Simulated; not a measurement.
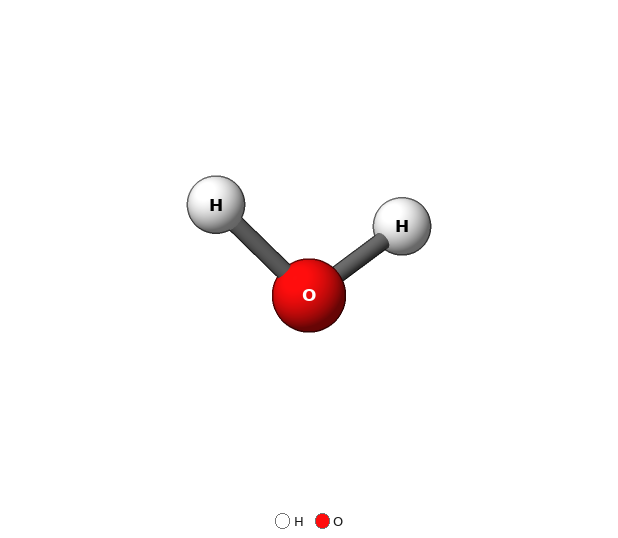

Ball-and-stick drawing of a structure.

Computed geometry: PBE0-D4/def2-TZVP optimisation.

What does the picture show?

The molecule is H2O. This geometry has C2v symmetry. Coordination: 1 O bent.

The PBE0-D4/def2-TZVP relaxation behind this (3 atoms in its input) took 0.55 s of wall time on 4 threads of Arm Neoverse V2. The host was shared with other jobs. The program was a development build.
